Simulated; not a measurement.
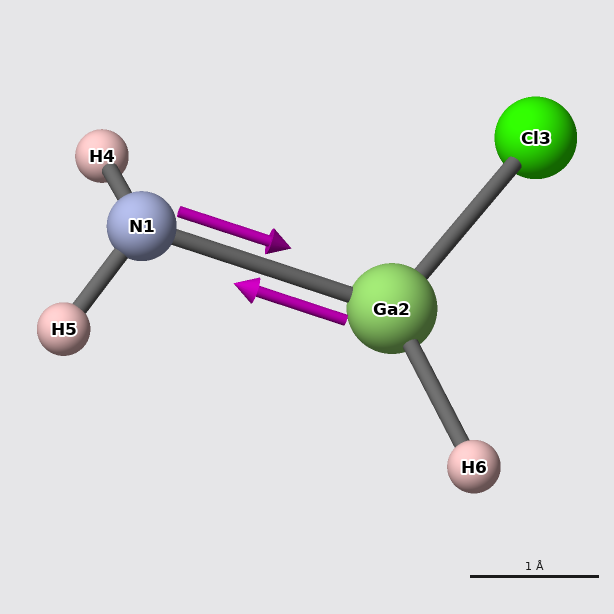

Arrows show the forces on the atoms, 0.3 Å of arrow for 1 eV/Å; forces under a tenth of the largest aren't drawn. Level of theory: PBE0-D4/def2-TZVP.

Question: Which bond do the forces act along most?

Answer: N1–Ga2, now 2.093 Å: the forces pull its atoms together, so a first step downhill shortens it.

List the force components in the frame of the picture (x right, y up, z towards the viewer), in eV/Å.

| atom | Fx | Fy | Fz |
| --- | --- | --- | --- |
| N1 | 2.93 | −0.96 | −0.54 |
| Ga2 | −2.93 | 0.96 | 0.54 |
| Cl3 | 0.00 | 0.00 | 0.00 |
| H4 | 0.00 | 0.00 | 0.00 |
| H5 | 0.00 | 0.00 | 0.00 |
| H6 | 0.00 | 0.00 | 0.00 |

Cost: the run behind this (6 atoms in its input) took 31 s of wall time on 2 threads (processor not recorded). The program was a development build.
